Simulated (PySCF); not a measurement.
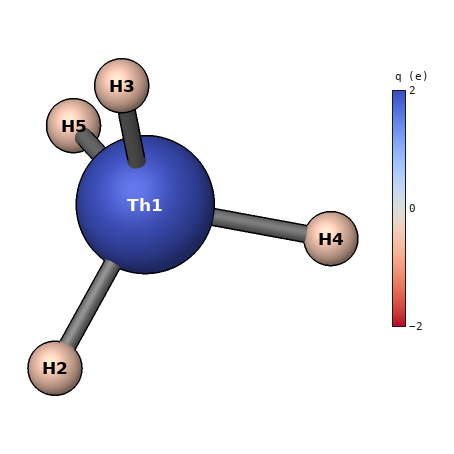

Atoms are coloured by their atomic polar tensor charges. Charge 0, singlet. Computed geometry: PBE0/RSC97/def2-TZVP with core potentials optimisation. Properties computed with RKS-based PBE0, Th Stuttgart RSC 1997 with ECP60, H def2-TZVP; scalar-relativistic core potentials; density fitting (PySCF 2.14.0).

List the atomic polar tensor charges.

```json
{"atom": "Th1", "value (e)": "1.93"}
{"atom": "H2", "value (e)": "−0.48"}
{"atom": "H3", "value (e)": "−0.48"}
{"atom": "H4", "value (e)": "−0.48"}
{"atom": "H5", "value (e)": "−0.48"}
```

The search tried a few shapes and spins; others may lie lower.

Run time: the PySCF run behind this (5 atoms in its input) needed 25 s of wall time on 4 threads of Arm Neoverse V1. The host was shared, so the time is rough.
